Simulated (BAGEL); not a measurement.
**CHFGeN (SMILES N#[C][GeH][F]) at UHF/6-31G(d) (density fitting with qzvpp-jkfit, spherical functions)**

What is the energy change on altering one bond length of CHFGeN at UHF/6-31G* (density fitting with qzvpp-jkfit, spherical functions)? 

Program for the calculation: BAGEL 1.2.2.

6 further runs of the same task are left out: 6 that didn't finish.

## Step 1: Starting point

CHFGeN has 5 atoms, charge 0, and is taken as a doublet. SMILES: `N#[C][GeH][F]`. The coordinates come from a PBE0-D4/def2-TZVP relaxation.

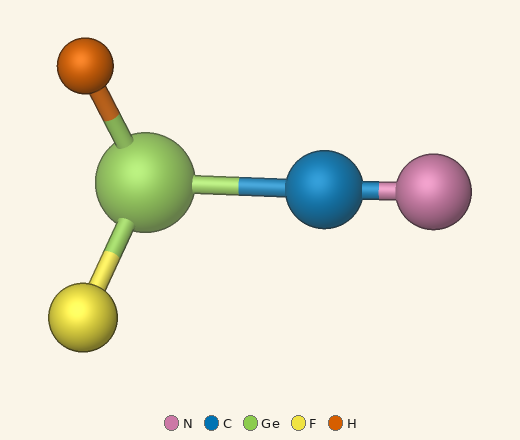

The structure, seen from a chosen angle (nitrogen pink, carbon blue, germanium green, fluorine yellow, hydrogen orange).

## Step 2: The energy at UHF/6-31G(d) (density fitting with qzvpp-jkfit, spherical functions)

Contents of input.json:

```json
{ "bagel" : [

{
  "title" : "molecule",
  "basis" : "6-31gs.json",
  "df_basis" : "qzvpp-jkfit",
  "angstrom" : true,
  "geometry" : [
    { "atom" : "N", "xyz" : [    0.957700,   -1.505100,    1.476800 ] },
    { "atom" : "C", "xyz" : [    0.548100,   -0.785300,    0.674000 ] },
    { "atom" : "Ge", "xyz" : [    0.026100,    0.350100,   -0.788100 ] },
    { "atom" : "F", "xyz" : [   -1.661000,    0.033000,   -1.014600 ] },
    { "atom" : "H", "xyz" : [    0.178900,    1.833700,   -0.389500 ] }
  ]
},
{
  "title" : "uhf",
  "nopen" : 1
},
{
  "title" : "print",
  "file" : "orbitals.molden",
  "orbitals" : true
}

]}
```

The basis set 6-31G* is read from a file made from the Basis Set Exchange's data (not shown).

On the command line:

```sh
$ BAGEL_NUM_THREADS=1 BAGEL input.json > input.out
```

Standard output, cut to the lines that bear on the results:

```text
* using 1 threads per process

  ===============================================================
  ===============================================================

  *** Geometry ***

  { "atom" : "N", "xyz" : [      1.809791,     -2.844227,      2.790748 ] },
  { "atom" : "C", "xyz" : [      1.035759,     -1.484002,      1.273675 ] },
  { "atom" : "Ge", "xyz" : [      0.049322,      0.661593,     -1.489293 ] },
  { "atom" : "F", "xyz" : [     -3.138835,      0.062361,     -1.917316 ] },
  { "atom" : "H", "xyz" : [      0.338072,      3.465191,     -0.736048 ] },

  Number of auxiliary basis functions:      513

  Since a DF basis is specified, we compute 2- and 3-index integrals:
    o Being stored without compression. Storage requirement is 0.024 GB

  Number of basis functions:       76
  Number of electrons      :       55

    * METHOD: MOLECULE                             0.28

  *** Open-shell HF ***

  === Nuclear Repulsion ===
   231.8675469934

      * DIIS with orbital gradients will be used.

  === UHF iteration (6-31gs.json) ===
      0      -2267.09214126          0.04951044           0.14
      1      -2267.21174086          0.04515032           0.14
      2      -2267.26027198          0.03960835           0.14
      3      -2267.40223744          0.00306087           0.14
      4      -2267.40366858          0.00129085           0.14
      5      -2267.40409712          0.00033250           0.14
      6      -2267.40417771          0.00011420           0.14
      7      -2267.40420900          0.00005855           0.14
      8      -2267.40423704          0.00003270           0.14
      9      -2267.40425197          0.00002630           0.14
     10      -2267.40426742          0.00002181           0.14
     11      -2267.40428846          0.00001852           0.14
     12      -2267.40430937          0.00001615           0.14
     13      -2267.40433296          0.00001394           0.14
     14      -2267.40435997          0.00001126           0.14
     15      -2267.40438791          0.00000817           0.14
     16      -2267.40439973          0.00000597           0.14
     17      -2267.40440857          0.00000376           0.14
     18      -2267.40441229          0.00000261           0.14
     19      -2267.40441438          0.00000211           0.14
     20      -2267.40441670          0.00000180           0.14
     21      -2267.40441923          0.00000161           0.14
     22      -2267.40442024          0.00000158           0.14
     23      -2267.40442052          0.00000159           0.14
     24      -2267.40442052          0.00000159           0.14
     25      -2267.40442053          0.00000159           0.14
     26      -2267.40442060          0.00000159           0.14
[... 14 lines of this table left out ...]
     41      -2267.40442621          0.00000007           0.14
     42      -2267.40442621          0.00000007           0.14
     43      -2267.40442621          0.00000007           0.14
     44      -2267.40442622          0.00000006           0.14
     45      -2267.40442622          0.00000006           0.14
     46      -2267.40442622          0.00000005           0.14
     47      -2267.40442622          0.00000005           0.14
     48      -2267.40442622          0.00000003           0.14
     49      -2267.40442622          0.00000002           0.14
     50      -2267.40442622          0.00000001           0.14
     51      -2267.40442622          0.00000001           0.14
     52      -2267.40442622          0.00000001           0.14
     53      -2267.40442622          0.00000001           0.14
    * SCF iteration converged.

    * S^2 (UHF) is 0.7817

    * Permanent dipole moment:
           (   -0.441324,    -1.040472,     0.951525) a.u.

    * METHOD: UHF                                  7.73

    * METHOD: PRINT                                0.02

  ===============================================================
```

Wall time 8.4 s (1 thread of Arm Neoverse V1, shared host); peak memory 0.12 GiB.

## Step 3: The distorted shape at the same level

Contents of input.json:

```json
{ "bagel": [

{
  "title": "molecule",
  "basis": "6-31gs.json",
  "df_basis": "qzvpp-jkfit",
  "angstrom": true,
  "geometry": [
    { "atom": "N", "xyz": [    1.210718,   -1.457544,    1.510769 ] },
    { "atom": "C", "xyz": [    0.801118,   -0.737744,    0.707969 ] },
    { "atom": "Ge", "xyz": [    0.279118,    0.397656,   -0.754131 ] },
    { "atom": "F", "xyz": [   -1.661000,    0.033000,   -1.014600 ] },
    { "atom": "H", "xyz": [    0.431918,    1.881256,   -0.355531 ] }
  ]
},
{ "title": "uhf", "nopen": 1 },
{ "title": "print", "file": "orbitals.molden", "orbitals": true }

]}
```

The basis set 6-31G* is read from a file made from the Basis Set Exchange's data (not shown).

On the command line:

```sh
$ BAGEL_NUM_THREADS=1 BAGEL input.json > input.out
```

Standard output:

```text
* using 1 threads per process

  ===============================================================
  ===============================================================

  *** Geometry ***

  { "atom" : "N", "xyz" : [      2.287925,     -2.754359,      2.854940 ] },
  { "atom" : "C", "xyz" : [      1.513894,     -1.394134,      1.337868 ] },
  { "atom" : "Ge", "xyz" : [      0.527457,      0.751461,     -1.425101 ] },
  { "atom" : "F", "xyz" : [     -3.138835,      0.062361,     -1.917316 ] },
  { "atom" : "H", "xyz" : [      0.816207,      3.555059,     -0.671856 ] },

  Number of auxiliary basis functions:      513

  Since a DF basis is specified, we compute 2- and 3-index integrals:
    o Being stored without compression. Storage requirement is 0.024 GB

  Number of basis functions:       76
  Number of electrons      :       55

    * METHOD: MOLECULE                             0.28

  *** Open-shell HF ***

  === Nuclear Repulsion ===
   219.2395659030

      * DIIS with orbital gradients will be used.

  === UHF iteration (6-31gs.json) ===
      0      -2267.02446352          0.05144141           0.14
      1      -2267.12921886          0.04965002           0.14
      2      -2267.19169750          0.04370833           0.14
      3      -2267.37190940          0.00349487           0.14
      4      -2267.37380170          0.00160955           0.14
      5      -2267.37445003          0.00041510           0.14
      6      -2267.37458607          0.00016146           0.14
      7      -2267.37463288          0.00008333           0.14
      8      -2267.37466834          0.00003954           0.14
      9      -2267.37468455          0.00002920           0.14
     10      -2267.37469982          0.00002213           0.14
     11      -2267.37471778          0.00001834           0.14
     12      -2267.37473128          0.00001651           0.14
     13      -2267.37475026          0.00001483           0.14
     14      -2267.37477220          0.00001290           0.14
     15      -2267.37480207          0.00001017           0.14
     16      -2267.37482177          0.00000789           0.14
     17      -2267.37483467          0.00000565           0.14
     18      -2267.37484088          0.00000395           0.14
     19      -2267.37484435          0.00000314           0.14
     20      -2267.37484746          0.00000250           0.14
     21      -2267.37485124          0.00000199           0.14
     22      -2267.37485406          0.00000167           0.14
     23      -2267.37485524          0.00000155           0.14
     24      -2267.37485582          0.00000151           0.14
     25      -2267.37485604          0.00000151           0.14
     26      -2267.37485603          0.00000151           0.14
     27      -2267.37485598          0.00000151           0.14
     28      -2267.37485611          0.00000151           0.14
     29      -2267.37485626          0.00000151           0.14
     30      -2267.37485631          0.00000152           0.14
     31      -2267.37485626          0.00000151           0.14
     32      -2267.37485624          0.00000150           0.14
     33      -2267.37485638          0.00000148           0.14
     34      -2267.37485678          0.00000142           0.14
     35      -2267.37485755          0.00000134           0.14
     36      -2267.37485844          0.00000121           0.14
     37      -2267.37485898          0.00000109           0.14
     38      -2267.37485930          0.00000090           0.14
     39      -2267.37485942          0.00000066           0.14
     40      -2267.37485943          0.00000055           0.14
     41      -2267.37485943          0.00000044           0.14
     42      -2267.37485941          0.00000034           0.14
     43      -2267.37485939          0.00000029           0.14
     44      -2267.37485938          0.00000026           0.14
     45      -2267.37485937          0.00000025           0.14
     46      -2267.37485938          0.00000025           0.14
     47      -2267.37485938          0.00000025           0.14
     48      -2267.37485938          0.00000025           0.14
     49      -2267.37485938          0.00000025           0.14
     50      -2267.37485939          0.00000025           0.14
     51      -2267.37485940          0.00000024           0.14
     52      -2267.37485943          0.00000020           0.14
     53      -2267.37485946          0.00000015           0.14
     54      -2267.37485947          0.00000010           0.14
     55      -2267.37485947          0.00000005           0.14
     56      -2267.37485947          0.00000004           0.14
     57      -2267.37485947          0.00000003           0.14
     58      -2267.37485947          0.00000002           0.14
     59      -2267.37485947          0.00000001           0.14
     60      -2267.37485947          0.00000001           0.14
     61      -2267.37485947          0.00000001           0.14
     62      -2267.37485947          0.00000001           0.14
    * SCF iteration converged.

    * S^2 (UHF) is 0.7837

    * Permanent dipole moment:
           (   -0.959765,    -1.116516,     0.812618) a.u.

    * METHOD: UHF                                  9.01

    * METHOD: PRINT                                0.02

  ===============================================================
```

Run time: 9.6 s. Hardware: 1 thread of Arm Neoverse V1, shared host; peak memory 0.12 GiB.

## Step 4: Summary of results

At UHF/6-31G* (density fitting with qzvpp-jkfit, spherical functions):

```
                                                          quantity           value
                                         first shape: total energy  -2267.40443 Eh
                                        first shape: dipole moment          3.76 D
                                                 first shape: ⟨S²⟩           0.782
                                     distorted shape: total energy  -2267.37486 Eh
                                    distorted shape: dipole moment          4.27 D
                                             distorted shape: ⟨S²⟩           0.784
energy change with the Ge3–F4 bond stretched from 1.732 to 1.991 Å        0.805 eV
```

**Reading.** With the Ge3–F4 bond stretched from 1.732 to 1.991 Å the energy rises by 0.80 eV (77.6 kJ/mol). The first shape isn't relaxed at this level, so the change isn't measured from a minimum.
